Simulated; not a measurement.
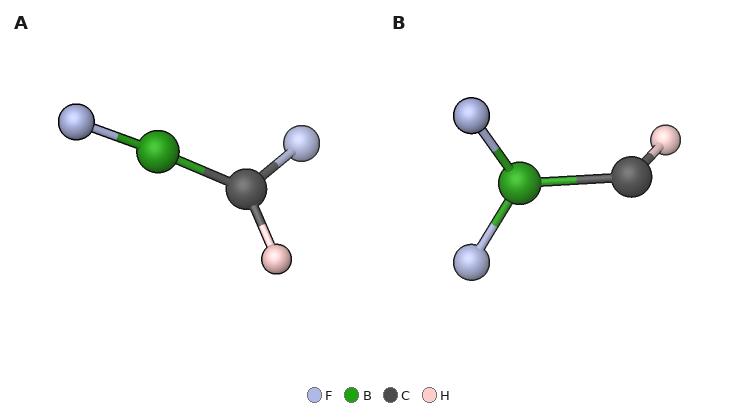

2 stationary structures of one formula. Geometries: PBE0-D4/def2-TZVP. Electronic energies: ωB97M-V/def2-TZVPP, without zero-point energy. No frequency run is at hand to confirm each as a minimum.

> Which is lowest in energy, and by how much?

B is lowest (Cs); A lies 48.6 kJ/mol above it (Cs).

Run times: of two timed runs behind this (wB97M-V/def2-TZVPP), the shorter took 2.7 s of wall time and the longer 3.6 s, on 2 threads of Intel Xeon Platinum 8488C. Shared hosts; development build.
